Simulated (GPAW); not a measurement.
# CN in line between two Os chains: one junction, four ways to compute it

The conductance of CN in line between two Os chains at zero bias, for electrons of each energy, on one geometry (GPAW), by PBE and DZP basis; PBE and SZP basis; PBE and SZ basis; RPBE and DZP basis. SZ, SZP and DZP are atomic-orbital bases of growing size. The atoms stand where they were built, without relaxation. Spin–orbit coupling is left out. Both spins are treated alike.

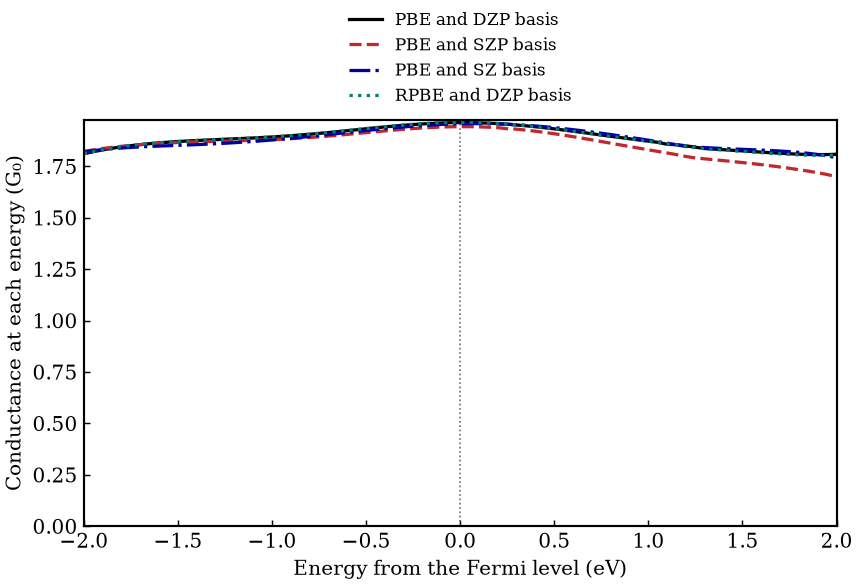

| run | conductance at the Fermi level (G₀ = 2e²/h) |
| --- | --- |
| PBE and DZP basis | 1.96 |
| PBE and SZP basis | 1.94 |
| PBE and SZ basis | 1.96 |
| RPBE and DZP basis | 1.96 |

At the Fermi level the conductances lie within 2 % of each other. Over the whole window the curves differ from the first one by 0.04, 0.01 and 0.00 (root mean square). The largest difference from the first one anywhere in the window is 0.11 G₀.

Measured cost of this study's runs, whether or not they are used above (GPAW, transmission, Os14CN, 16 atoms, k-mesh 1×1×3, transverse mesh 1×1), all on 1 thread of Arm Neoverse V1, shared host:

| level | basis | wall time |
| --- | --- | --- |
| PBE, LCAO | dzp | 4.6 min |
| PBE, LCAO | szp(dzp) | 3.2 min |
| PBE, LCAO | sz(dzp) | 2.3 min |
| RPBE, LCAO | dzp | 4.8 min |
